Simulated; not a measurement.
# Zone-centre vibrations of AlGaN₂

AlGaN₂ (space group P4̄m2, No. 115), a = 3.113 Å and c = 26.347 Å. Zone-centre modes computed with LDA by linear response, at the computed lattice constants. Each line is drawn with a width of 6 cm⁻¹, chosen for the plot; the lines are those of transverse modes, and the longitudinal ones of polar modes lie higher.

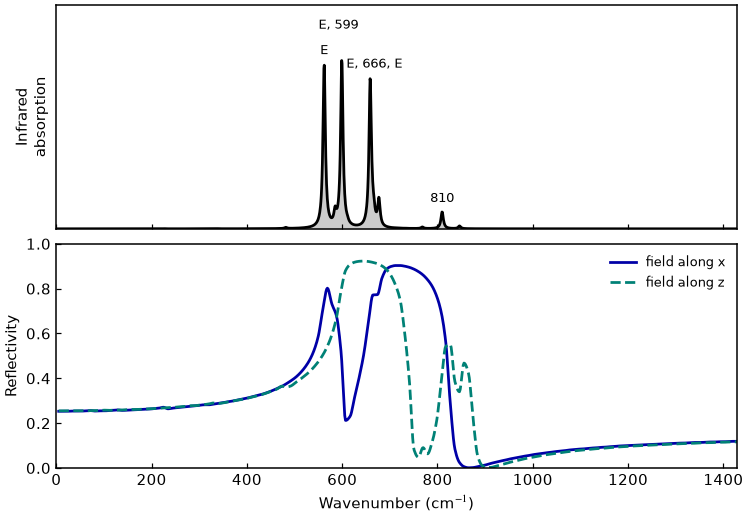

Of the 72 modes at the zone centre three are acoustic. The other 69 lie at 46 frequencies. In the infrared spectrum the mode at 599.2 cm⁻¹ is the strongest. With the field along x more than 80 % of the light is reflected from about 570 to 570 cm⁻¹ and from about 675 to 790 cm⁻¹: reststrahlen bands. The reflectivity treats each mode as an oscillator whose damping is assumed to be 2 % of its frequency.

This is a hypothetical crystal: its structure was drawn up for calculations, not measured.

Run time: 16 min on 8 threads of Arm Neoverse V1, shared host (DFPT phonons, LDA, AlGaN2, 24 atoms, k-mesh 8×8×1, cutoff 420 eV).
